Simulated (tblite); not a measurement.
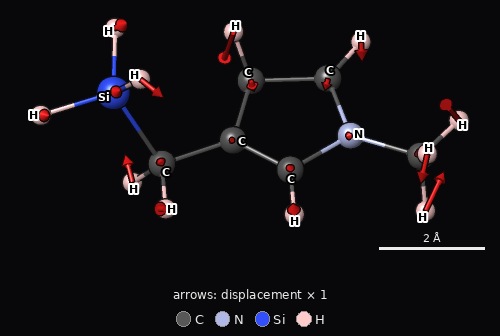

A relaxation of C6H11NSi (charge +1, multiplicity 2). The starting structure is drawn; red arrows show the displacements, at their true length. The two geometries are superimposed by the best rigid fit.

Style: ball-and-stick. Shown at a tilt.

The calculation used tblite, GFN2-xTB geometry optimisation, gas phase. 

Question: Atoms of which element are displaced furthest, and by how much?

Answer: Hydrogen: up to 1.45 Å, against 0.34 Å for silicon.

Question: What did the optimiser do to the structure, and how much energy did it gain?

Answer: After 191 geometry steps the energy has fallen by 218.8 kJ/mol. The atom that moves furthest after the best rigid fit is an H atom (1.45 Å). By element the largest moves are H 1.45 Å, Si 0.34 Å, C 0.29 Å, N 0.15 Å. Some distances before and after: C–Si 1.869 → 2.021 Å, C–C 1.486 → 1.357 Å, C–C 1.309 → 1.421 Å, C–N 1.427 → 1.324 Å. Among the angles between lasting bonds that change: C–C–H 106.9° → 127.0°, C–C–H 110.4° → 125.8°, C–Si–H 112.6° → 103.9°. Among other motions, torsion angles change about C–N by about 55°, C–C by about 30°.

Timing: the GFN2-xTB geometry optimisation behind this (19 atoms in its input) took 1.2 s on one thread of Arm Neoverse V2, with a peak memory of 0.18 GiB. The host was shared with other jobs, which can slow a run.
